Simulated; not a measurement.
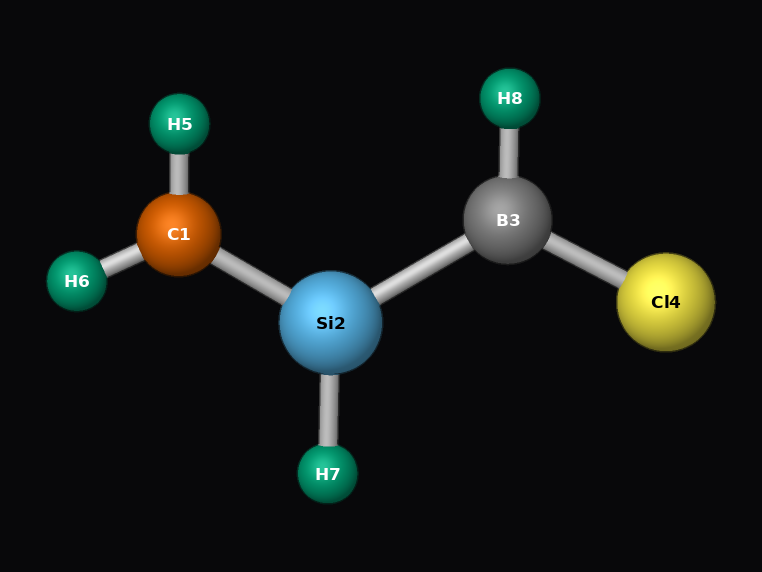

The questions are on Mulliken charges. The geometry was computed by an optimisation with PBE0-D4/def2-TZVP. No frequency run is at hand to confirm it as a minimum. Level of theory: RKS PBE0-D4/def2-TZVP.

Give the Mulliken charges atom by atom.

```json
{"atom": "C1", "value (e)": "−0.44"}
{"atom": "Si2", "value (e)": "0.13"}
{"atom": "B3", "value (e)": "0.03"}
{"atom": "Cl4", "value (e)": "−0.09"}
{"atom": "H5", "value (e)": "0.15"}
{"atom": "H6", "value (e)": "0.15"}
{"atom": "H7", "value (e)": "0.00"}
{"atom": "H8", "value (e)": "0.05"}
```

Mulliken values depend strongly on the basis set and can even reverse the polarity of a bond.

Cost: the PBE0-D4/def2-TZVP run behind this (8 atoms in its input) needed 37 s on 2 threads of Arm Neoverse V2. The host was shared with other jobs. The program was a development build.
